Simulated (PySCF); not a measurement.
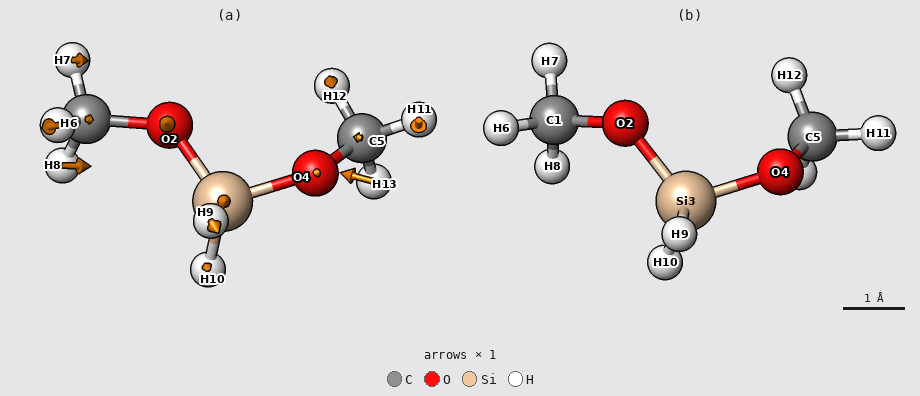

The structure of C$_{2}$H$_{8}$O$_{2}$Si before (left) and after (right) a relaxation, at one scale. The orange arrows give the displacements, at their true length.

A ball-and-stick model, seen at a tilt.

The start comes from GFN2-xTB.

All numbers below come from PySCF 2.14.0, density-fitted response routines, PBE0-D3(BJ)/def2-SVP geometry optimisation, gas phase. 

**Summarise the run.**

After 18 geometry steps the energy has fallen by 12.8 kJ/mol. The largest force component goes from 1.3 to 0.014 eV/Å. The largest move after the best rigid fit is that of H13, 0.62 Å. Largest moves by element: H 0.62 Å, O 0.55 Å, Si 0.27 Å, C 0.17 Å. Near-neighbour distances that change, for instance: Si3–O4 1.611 → 1.651 Å, Si3–H10 1.468 → 1.500 Å, O2–Si3 1.625 → 1.656 Å, Si3–H9 1.454 → 1.484 Å. Among the angles between lasting bonds that change: Si3–O4–C5 130.0° → 124.0°, O4–Si3–H9 100.4° → 105.1°, O2–Si3–O4 107.2° → 109.7°. Among other motions, groups turn about O2–Si3 by about 45°, C1–O2 by about 35°. The run took roughly 70 core-seconds on a shared host.
